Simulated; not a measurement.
WHCl₂F₅: several calculations on one system

## 1. Relaxation

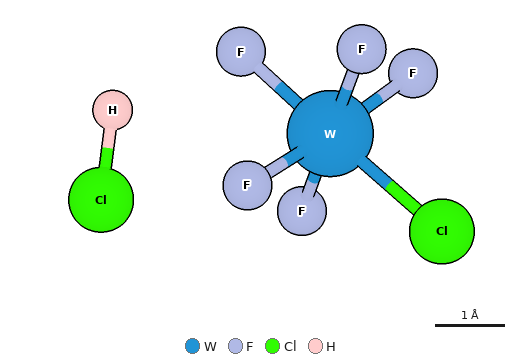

Starting structure of WHCl2F5. Style: ball-and-stick. Shown at a tilt.

The run was meant to prepare an end point of a later path (reaction) calculation, from a guessed geometry; whether the relaxed structure still is that end point isn't judged here.

Method: RKS PBE-D4/def2-SVP.

Input
```yaml
crystal:
  periodic: [false, false, false]
  atoms:
    - { symbol: W, position_ang: [-0.093702, -0.089435, -0.158928] }
    - { symbol: F, position_ang: [-0.006882, 0.016608, 1.703166] }
    - { symbol: F, position_ang: [1.760398, -0.158036, -0.244575] }
    - { symbol: F, position_ang: [-0.193725, 1.762446, -0.264871] }
    - { symbol: F, position_ang: [-1.955277, -0.144466, -0.00583] }
    - { symbol: F, position_ang: [-0.12083, -1.950161, 0.009233] }
    - { symbol: Cl, position_ang: [-0.234571, -0.253931, -2.439303] }
    - { symbol: Cl, position_ang: [2.096095, 2.156841, 1.622251] }
    - { symbol: H, position_ang: [1.390494, 1.412435, 2.476656] }
basis:
  gaussian: { orbitals: def2-SVP }
hamiltonian:
  xc: pbe
  dispersion: d4
relax:
  f_tol: 0.03
  max_steps: 50
```

Launched with:
```bash
dft run input.yaml --threads 4 --pin off --max-ram 5120MiB --backend cpu --events-out ev --progress --plain --runs-dir out
```

### Where does the relaxation end?

The energy falls by 0.155 eV in 6 accepted moves (7 points after the start). Largest force component: 0.93 eV/Å at the start, 0.027 eV/Å at the end. The line search rejected the trial step at point 2 of the run, counted from 0. Cl8 moves most after the best rigid fit: 0.59 Å. Largest moves by element: Cl 0.59 Å, F 0.16 Å, W 0.13 Å, H 0.10 Å. Some distances before and after: Cl8–H9 1.335 → 1.299 Å, W1–F2 1.867 → 1.884 Å, W1–Cl7 2.291 → 2.286 Å, W1–F5 1.869 → 1.864 Å. Among the angles between lasting bonds that change: F3–W1–F4 95.0° → 90.7°, F5–W1–F6 87.1° → 89.4°.

Final geometry:

```xyz
9

W    -0.1505   -0.1491   -0.2560
F     0.0408    0.0586    1.6068
F     1.7047   -0.1532   -0.3973
F    -0.1824    1.7048   -0.4104
F    -1.9982   -0.1545   -0.0064
F    -0.1290   -1.9948    0.0069
Cl   -0.3900   -0.4084   -2.5149
Cl    2.3080    2.3644    2.1356
H     1.4387    1.4844    2.5336
```

The end point in the same view:

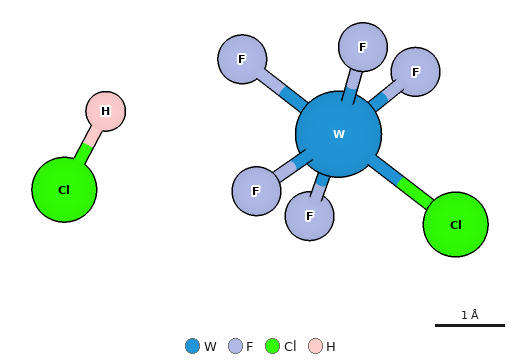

## 2. Relaxation

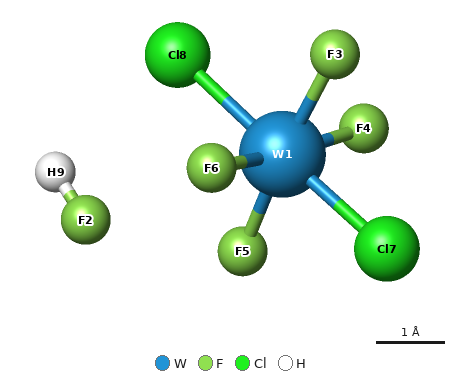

This is the input geometry for a relaxation of WHCl$_{2}$F$_{5}$. A ball-and-stick model, seen at a tilt.

The run was meant to prepare an end point of a later path (reaction) calculation, from a guessed geometry; whether the relaxed structure still is that end point isn't judged here.

The calculation used an electronic-structure code, RKS PBE-D4/def2-SVP.

The input:
```yaml
crystal:
  periodic: [false, false, false]
  atoms:
    - { symbol: W, position_ang: [0.365912, 0.388625, -0.360094] }
    - { symbol: F, position_ang: [-0.34474, -0.380608, 2.517736] }
    - { symbol: F, position_ang: [1.983781, 0.252052, -1.292942] }
    - { symbol: F, position_ang: [0.157352, 1.991941, -1.301161] }
    - { symbol: F, position_ang: [-1.287809, 0.731945, 0.417547] }
    - { symbol: F, position_ang: [0.782187, -1.257013, 0.398874] }
    - { symbol: Cl, position_ang: [-0.712648, -0.759407, -2.03999] }
    - { symbol: Cl, position_ang: [1.491384, 1.610913, 1.33218] }
    - { symbol: H, position_ang: [0.206581, 0.173853, 3.025651] }
basis:
  gaussian: { orbitals: def2-SVP }
hamiltonian:
  xc: pbe
  dispersion: d4
relax:
  f_tol: 0.03
  max_steps: 50
```

Run as
```bash
dft run input.yaml --threads 4 --pin off --max-ram 5120MiB --backend cpu --events-out ev --progress --plain --runs-dir out
```

> What does the optimiser find from here?

Over 7 accepted moves (9 points after the start) the energy falls by 0.144 eV. The largest force component goes from 0.38 to 0.023 eV/Å. The line search rejected the trial steps at points 6, 8 of the run, counted from 0. The forces were under the threshold at step 7 (counted from 0), but the run went on from there. The largest move after the best rigid fit is that of F2, 0.50 Å. By element the largest moves are F 0.50 Å, Cl 0.21 Å, H 0.14 Å, W 0.11 Å. Near-neighbour distances that change, for instance: W1–F2 3.062 → 3.652 Å, W1–Cl8 2.372 → 2.338 Å, W1–Cl7 2.303 → 2.296 Å, W1–F3 1.873 → 1.867 Å. Bond angles that change, for instance: F5–W1–F6 101.1° → 92.3°, F4–W1–F6 171.4° → 177.7°, F3–W1–F5 172.0° → 177.5°. The run took 25 s on 4 threads of Arm Neoverse V2 (shared host), peak memory 0.22 GiB.

Final geometry:

```xyz
9

W     0.3785    0.3927   -0.4702
F    -0.3679   -0.4123    3.0130
F     2.0306    0.2572   -1.3294
F     0.1388    2.0425   -1.3115
F    -1.2587    0.6078    0.3881
F     0.6897   -1.2390    0.3677
Cl   -0.6509   -0.6793   -2.2204
Cl    1.4335    1.4913    1.3031
H     0.2486    0.2915    2.9575
```

After the run, drawn alike:

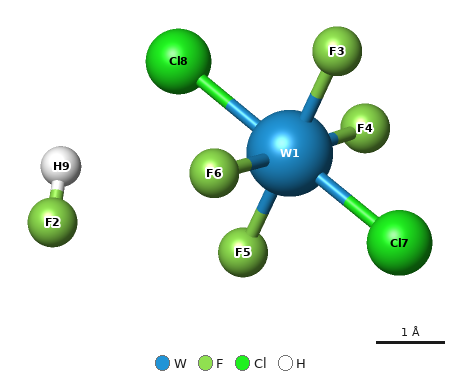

Limits of the set-up: the start holds two separate molecules, 2.6 Å apart at their closest, whose relative position is a soft coordinate.

## 3. Path

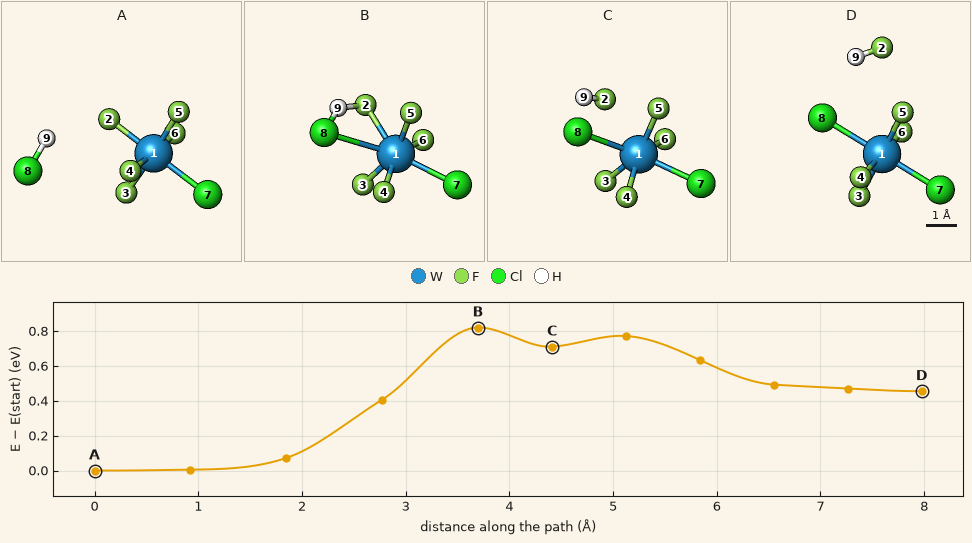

NEB run on WHCl2F5, made up at the start of WClF5 and HCl. Images are numbered from 0 (start) to 10 (end). Frames A to D are images 0, 4, 5, 10. Style: ball-and-stick. Shown at a tilt.

These are results of RKS PBE-D4/def2-SVP, not measurements. Settings: 9 movable images; climbing image; force threshold 0.05 eV/Å; iteration limit 60; starting path through a guess of the saddle point.

> Describe the mechanism and the energy profile.

The energy climbs by 0.82 eV to image 4 and then falls by 0.37 eV, so the end point sits at +0.46 eV. The profile has 2 maxima (images 4, 6) with a dip at image 5 (+0.71 eV), so the process runs in steps. The path has more than one stage, and so few images may leave a stage unresolved. Breaking: Cl8–H9 (1.30 → 1.50 at the top → 2.36 Å), W1–F2 (1.88 → 2.11 at the top → 3.65 Å). Forming: F2–H9 (2.20 → 1.22 at the top → 0.94 Å), W1–Cl8 (4.25 → 2.72 at the top → 2.34 Å). The band converged in 33 iterations. The largest component of the band force went from 7.8 to 0.036 eV/Å. The climbing image converged on the top of the path. Its vibrational analysis gives one imaginary mode (265i cm⁻¹), as a transition state must have.

Limits of the set-up: the start holds two separate molecules, 2.2 Å apart at their closest, whose relative position is a soft coordinate.

Cost: 11 min on 4 threads of Arm Neoverse V2 (shared host), peak memory 0.25 GiB.
